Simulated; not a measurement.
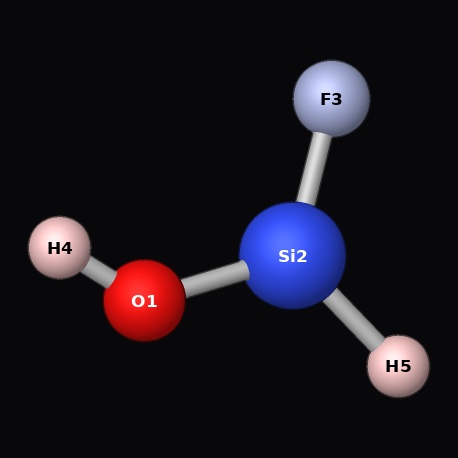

The questions are on Mulliken charges. State: charge +1, singlet. Computed geometry: PBE0-D4/def2-TZVP optimisation. No frequency run is at hand to confirm it as a minimum. Method: RKS PBE0-D4/def2-TZVP.

### Which atom carries the highest charge (most positive or least negative)?

Si2 (0.91 e).

### And the lowest?

O1 (−0.36 e).

List the Mulliken charges.

```json
{"atom": "O1", "value (e)": "−0.36"}
{"atom": "Si2", "value (e)": "0.91"}
{"atom": "F3", "value (e)": "−0.14"}
{"atom": "H4", "value (e)": "0.41"}
{"atom": "H5", "value (e)": "0.18"}
```

Mulliken values depend strongly on the basis set and can even reverse the polarity of a bond.

The PBE0-D4/def2-TZVP run behind this (5 atoms in its input) needed 10 s on 2 threads of Arm Neoverse V2. The host was shared with other jobs. The program was a development build.
